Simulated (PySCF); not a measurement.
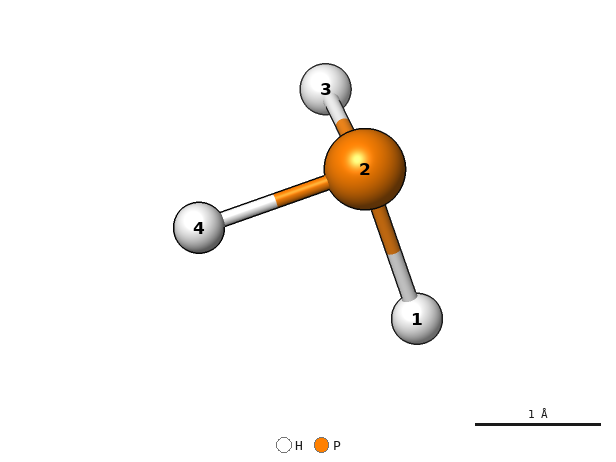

Orthographic view with a scale bar. The computed structure is the end point of a PBE0-D4/def2-TZVP optimisation. No frequency run is at hand to confirm it as a minimum.

Reconstruct the coordinates (Å) as seen: x to the right, y up, z towards the viewer, origin at the mean of the atomic positions.

```xyz
4
PH3
H    0.72  -0.94  -0.22
P    0.31   0.26   0.42
H   -0.01   0.90  -0.81
H   -1.02  -0.21   0.61
```

Cost: the PBE0-D4/def2-TZVP relaxation behind this (4 atoms in its input) took 2 s of wall time on 4 threads of Arm Neoverse V2. The host was shared with other jobs, which can slow a run.
